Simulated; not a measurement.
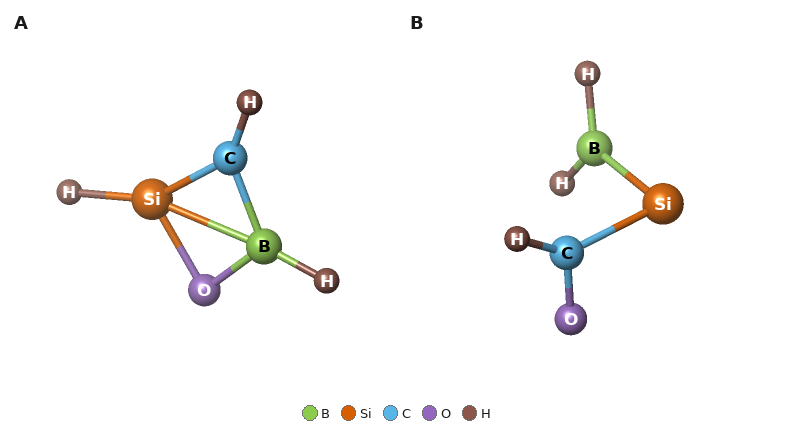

2 stationary structures of one formula. Geometries: PBE-D4/def2-SVP. Electronic energies: PBE-D4/def2-SVP, without zero-point energy. No frequency run is at hand to confirm each as a minimum. Each is one conformer, not always the lowest.

Question: Which is lowest in energy, and by how much?

Answer: A is lowest; B lies 2.552 eV above it (C1).

Timing: of two timed runs behind this (inputs of 7 atoms), the shorter took 22 s of wall time and the longer 56 s, on 2 threads of Arm Neoverse V1. The hosts were shared, so the times are rough. The program was a development build.
